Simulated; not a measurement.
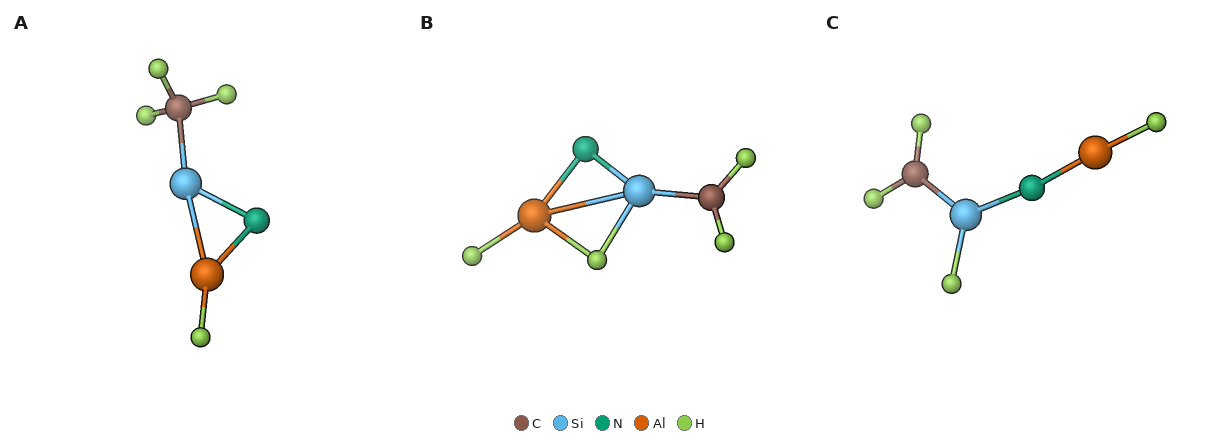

3 stationary structures of one formula. Geometries: PBE0-D4/def2-TZVP. Electronic energies: B3LYP-D4/def2-TZVPP, without zero-point energy. No frequency run is at hand to confirm each as a minimum. Each is one conformer, not always the lowest.

### Rank them by energy, lowest first.

A is lowest (Cs); C lies 9.0 kcal/mol above it (Cs), B lies 22.1 kcal/mol above it (Cs).

Run times: 3 timed runs behind this (B3LYP-D4/def2-TZVPP; inputs of 8 atoms) took 2.1 to 2.3 s of wall time each, on 2 threads of Intel Xeon 6975P-C. The hosts were shared, and the program was a development build.
